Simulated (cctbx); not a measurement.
# Bonding in the diffraction of KI

KI in the cubic space group Fm3̄m, with a = 7.164 Å. Static structure factors of the conventional cell, from a density by PBE in GPAW (a 450 eV cutoff and 5 × 5 × 5 k-points), are set against those of free spherical atoms at the same places. The geometry is the one relaxed with PBE. The right panel gives the relative changes of the structure factors for X-rays and for electrons, without the weakest reflections.

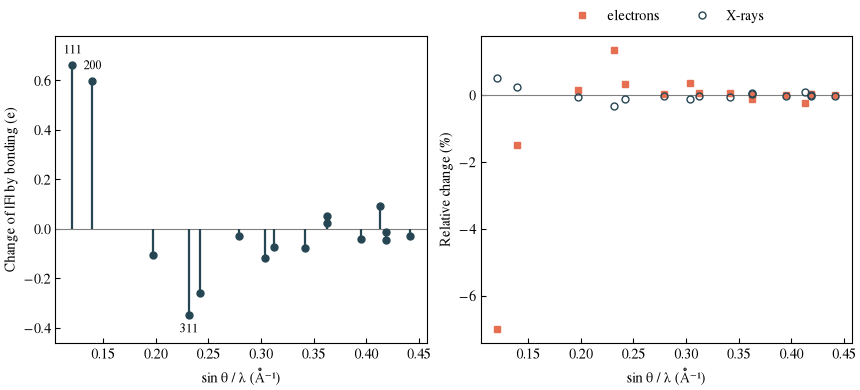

Among the reflections shown the largest change is on 111: |F| goes from 126.50 to 127.16 e, a change of +0.5 %. Past 0.28 Å⁻¹ no reflection shown changes by more than 0.12 e. The outer electrons, which bonding moves, are spread out in space, so they scatter to low angles; the compact cores rule the rest. Electrons feel the nuclei and the electrons together, and at low angles the two nearly cancel, so the same change of density weighs more: for electrons the structure factor of 111 changes by −7.0 %, for X-rays by 0.5 %.

| reflection | d (Å) | free atoms (e) | crystal (e) | change (e) |
| --- | --- | --- | --- | --- |
| 111 | 4.136 | 126.50 | 127.16 | 0.663 |
| 200 | 3.582 | 248.08 | 248.67 | 0.599 |
| 220 | 2.533 | 225.38 | 225.28 | −0.106 |
| 311 | 2.160 | 110.50 | 110.15 | −0.346 |
| 222 | 2.068 | 209.32 | 209.07 | −0.257 |
| 400 | 1.791 | 197.03 | 197.01 | −0.027 |
| 331 | 1.644 | 102.29 | 102.17 | −0.118 |
| 420 | 1.602 | 187.15 | 187.08 | −0.073 |

Unless a measurement is named, the values are calculated.

Wall times in the study that this comes from, which may hold more runs than are used here (KI), all on 1 thread of Intel Xeon at 2.80GHz (Skylake/Cascade Lake), shared host:

| program | run | level | atoms | k-mesh | cutoff | wall time |
| --- | --- | --- | --- | --- | --- | --- |
| GPAW | SCF and density | PBE | 2 | 5×5×5 | 450 eV | 14 s |
| cctbx | structure factors | – | – | – | – | 0.77 s |

Each time is that of one step. Some steps read the files of earlier runs, which need not all be listed here.
